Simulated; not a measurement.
**BH₃O: density, localisation and related maps**

```yaml
atoms:
  - { symbol: B, position_ang: [0.2306, -0.0754, 0.1879] }
  - { symbol: H, position_ang: [0.1895, -0.0964, 1.3832] }
  - { symbol: O, position_ang: [1.3704, -0.3828, -0.4694] }
  - { symbol: H, position_ang: [2.1090, -0.6095, 0.1055] }
  - { symbol: H, position_ang: [-0.7126, 0.2122, -0.4803] }
```

Computed with RKS B3LYP/def2-TZVP.

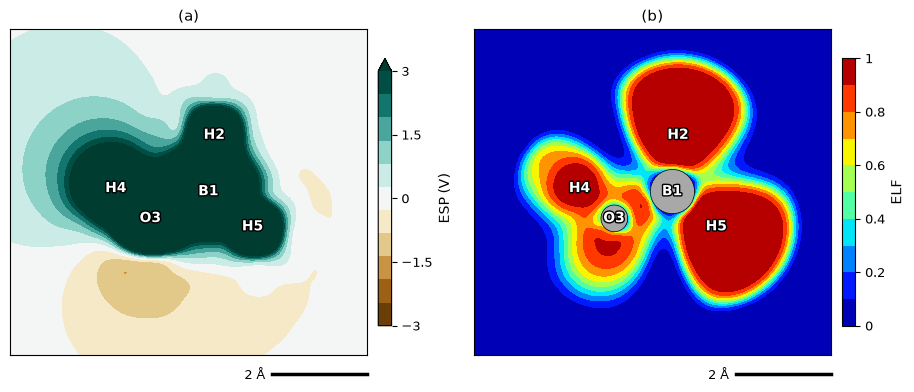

Figure 1. (a) electrostatic potential; (b) electron localisation function on the molecular plane. Grey discs cover the atomic cores in the ELF map.

Describe what can be read from this map.

Answer. The plane passes through B, H and O nuclei. B–O (1.35 Å): the ELF peaks at about 0.90 between the atoms; a polar covalent bond. O–H (0.96 Å): the ELF climbs to about 1 towards the hydrogen, as it does in any bond to H (an ordinary covalent bond to hydrogen). B–H (1.19 Å): the ELF climbs to about 1 towards the hydrogen (a covalent bond by its length). The ELF also peaks beside O3, away from the bonds: lone-pair regions. In this plane, outside the dense part of the molecule, the potential is most negative (−1.4 V) near O3.

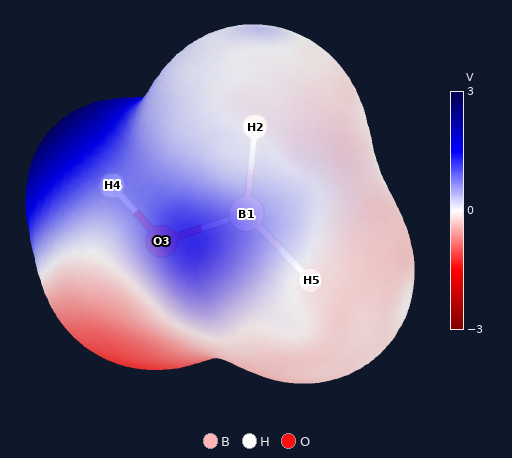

Figure 2. The molecular electrostatic potential painted on the density surface at 0.002 e/bohr³, seen at a tilt; the colour scale runs from red (negative) to blue (positive).

Describe the electrostatic potential map.

Answer. The most negative region (about −1.3 V) lies over O3, the most positive (about +2.8 V) over H4. O3 is a likely acceptor of a hydrogen bond.

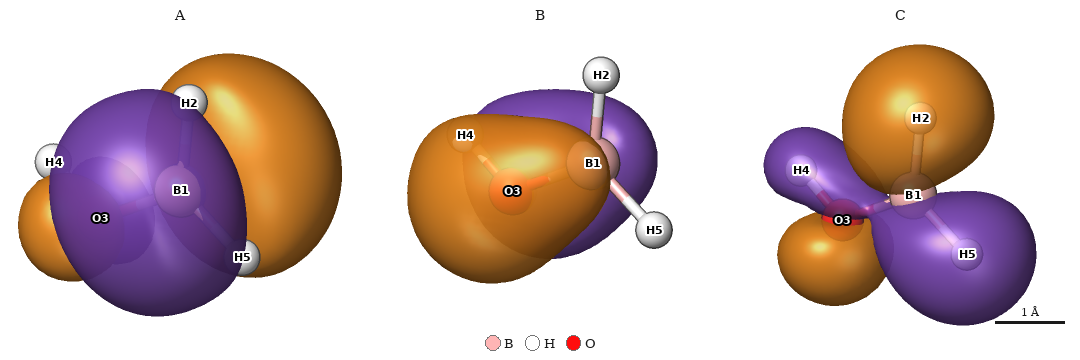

Figure 3. Three frontier orbitals at ±0.1 Å⁻³ᐟ² (orange and purple are the two phases), in no order.

Order the three orbitals by energy and name them.

Answer. B is the HOMO−1 (−10.39 eV). Its weight (Hirshfeld) is mainly on O3 (about 75 %) and B1 (about 15 %); it changes sign across the molecular plane (π type). C is the HOMO (−8.69 eV). By Hirshfeld shares it lies mainly on B1 (about 30 %), O3 (about 25 %), H2 (about 25 %) and H5 (about 20 %); it is symmetric in the molecular plane (an in-plane orbital: σ, lone-pair or in-plane π type). A is the LUMO (−0.69 eV). By Hirshfeld shares it lies mainly on B1 (about 65 %), O3 (about 15 %), H2 (about 10 %) and H5 (about 10 %); it changes sign across the molecular plane (π type).

What is the HOMO–LUMO gap?

Answer. 8.00 eV between the orbital energies.

Run time: the B3LYP/def2-TZVP relaxation behind this (5 atoms in its input) took 3.6 s on 2 threads of Arm Neoverse V2, with a peak memory of 0.11 GiB. The command was `dft run input.yaml --threads 2 --pin off --max-ram 3072MiB --backend cpu --events-out ev --progress --plain --runs-dir out`. The host was shared with other jobs. The program was a development build.
